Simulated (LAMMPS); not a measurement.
# Quenching a melt: 55SiO₂–18B₂O₃–14Na₂O–14CaO (mol %) glass

71 atoms are held at 3000 K as a melt and then, over the shaded 270 ps, cooled to 300 K at 10 K/ps at fixed volume, with Guillot and Sator's pair potential (2007) with the boron terms of Wang and co-workers (2018) in LAMMPS; after 10 ps more at zero pressure the cell has 2.60 g/cm³. Dots are single snapshots, and so few atoms make the temperature jump about.

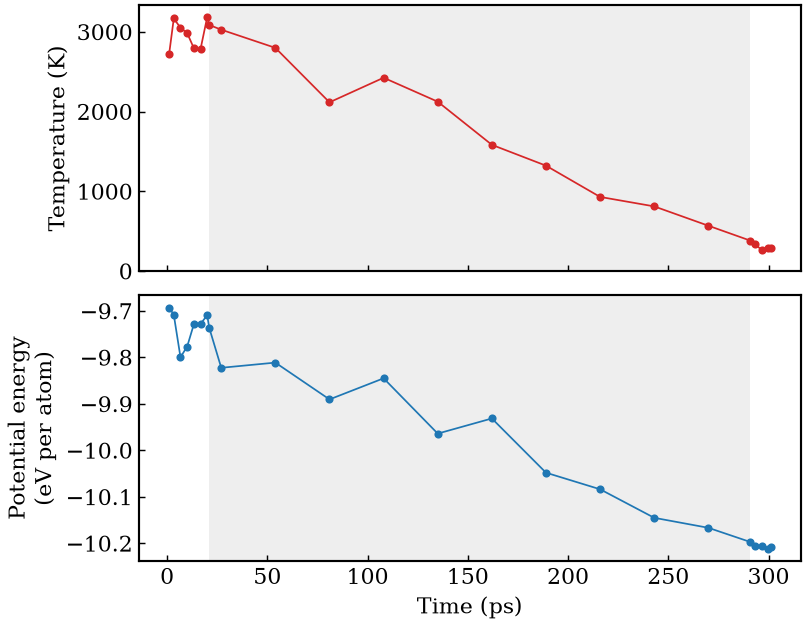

From the melt to the end the potential energy falls by 0.46 eV per atom. Atoms that swing about fixed places lose 3/2 k_B of it for each kelvin, 0.35 eV from the mean 2982 K of the melt to 283 K; the other 0.11 eV goes with the change of structure, and with the wider swings of a melt. 10 K/ps is 1 × 10¹³ K/s, far faster than bulk samples can be quenched.

Values given without a source come from calculations.

Measured cost: 1.7 min on 1 thread of Arm Neoverse V1, shared host (LAMMPS, preparing the cell, Na6Ca3Si12B8O42, 71 atoms).
